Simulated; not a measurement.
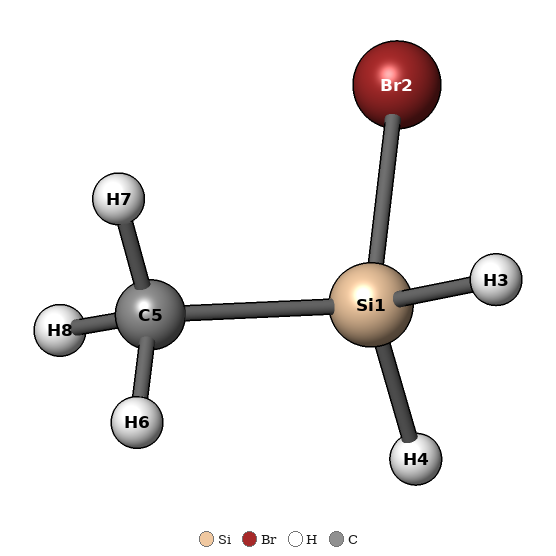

Sticks follow a distance rule. Harmonic vibrations computed with RKS PBE0-D4/def2-TZVP at a stationary point of the same level.

Q: Minimum or transition state?

A: A minimum: no imaginary frequency, and the lowest mode lies at 165 cm⁻¹.

Q: List the wavenumbers.

A: 18 modes: 165, 176, 414, 485, 654, 692, 748, 883, 897, 954, 1277, 1441, 1448, 2236, 2243, 3052, 3137, 3151 cm⁻¹.

Time and hardware: a run of the PBE0-D4/def2-TZVP vibrational analysis behind this (8 atoms in its input) needed 58 s (wall time) on 4 threads of Arm Neoverse V2. The host was shared, and the program was a development build.
